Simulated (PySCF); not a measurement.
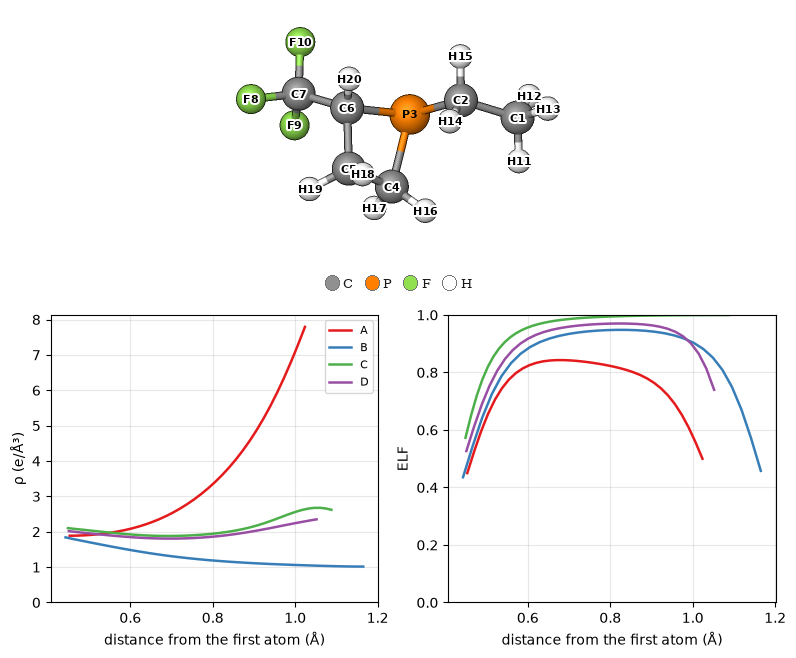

The picture shows: C$_{6}$H$_{10}$F$_{3}$P. Total electron density and electron localisation function along straight lines between neighbouring atoms. The curves leave out the atomic cores. The structure is drawn too.

Geometry: GFN2-xTB.

Level of theory: PBE0/pcSseg-1, SCF density, gas phase, non-relativistic (PySCF 2.14.0).

The calculation's input:

```
{"job": {"kind": "nmr", "xc": "PBE0", "basis": "pcSseg-1"}, "charge": 0, "multiplicity": 1}
C      2.959402     0.141388     0.046025
C      1.618062    -0.277913     0.634226
P      0.288809     0.939219     0.157609
C     -0.242170     0.174390    -1.476714
C     -1.227149    -0.791177    -0.799470
C     -1.189655    -0.165070     0.605139
C     -2.390079     0.693216     0.888676
F     -3.537888    -0.010016     0.949060
F     -2.578793     1.634977    -0.049302
F     -2.284934     1.340199     2.060634
H      2.913362     0.165772    -1.040966
H      3.234972     1.134336     0.394397
H      3.741623    -0.555251     0.340309
H      1.348710    -1.283416     0.303180
H      1.675899    -0.277567     1.726171
H      0.555262    -0.295530    -2.049527
H     -0.741071     0.910568    -2.105704
H     -0.861548    -1.816636    -0.783782
H     -2.223015    -0.795074    -1.244390
H     -1.064946    -0.855739     1.441393
```

Command:

```sh
OMP_NUM_THREADS=1 python probes_run.py task.json out
```

### Which curve belongs to which contact (C–C, C–F, C–H and C–P)? The first atom named is at distance zero.

Curve A: C–F (1.34 Å): ρ at the midpoint is about 2.4 e/Å³; the ELF peaks at about 0.85 between the atoms; a polar covalent bond. Curve B: C–P (1.86 Å): the density is about 1.1 e/Å³ at the midpoint; the ELF peaks at about 0.95 between the atoms; a covalent bond. Curve C: C–H (1.09 Å): ρ at the midpoint is about 2 e/Å³; the ELF climbs to about 1 towards the hydrogen, as it does in any bond to H (an ordinary covalent bond to hydrogen). Curve D: C–C (1.50 Å): the density is about 1.8 e/Å³ at the midpoint; the ELF peaks at about 1 between the atoms, as expected for a shared electron pair.

Run time: the PBE0/pcSseg-1 NMR shielding run behind this (20 atoms in its input) took 2.7 min of wall time on one thread (processor not recorded).
